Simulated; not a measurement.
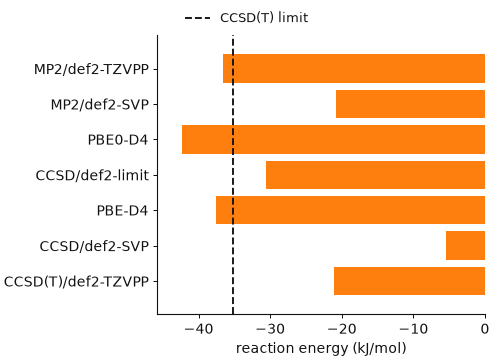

Electronic reaction energy of PH₃ (P) + BCl₃ (ClB(Cl)Cl) → BPH₃Cl₃ ([PH3+][B-](Cl)(Cl)Cl) (SMILES in brackets) at several levels (functionals in def2-TZVPP unless a basis is named), isolated molecules at PBE0-D4 triple-zeta geometries, minima by their frequencies, no zero-point or thermal terms. The line is frozen-core CCSD(T) at the basis limit (MP2 extrapolated from triple and quadruple zeta, plus CCSD(T) less MP2 in a smaller set). The distance of MP2/def2-TZVPP, MP2/def2-SVP, CCSD/def2-SVP and CCSD(T)/def2-TZVPP to the limit includes basis error. The limit lies 14.1 kJ/mol from CCSD(T)/def2-TZVPP, so the line itself is uncertain by a part of that.

> What range do the values span, the line included?

From −42.4 kJ/mol (PBE0-D4) to −5.4 kJ/mol (CCSD/def2-SVP).

> Give the values.

```
             level  kJ/mol  less CCSD(T) limit
    MP2/def2-TZVPP   −36.6                −1.5
      MP2/def2-SVP   −20.8                14.4
           PBE0-D4   −42.4                −7.2
   CCSD/def2-limit   −30.6                 4.6
            PBE-D4   −37.6                −2.4
     CCSD/def2-SVP    −5.4                29.8
CCSD(T)/def2-TZVPP   −21.1                14.1
     CCSD(T) limit   −35.2                 0.0
```
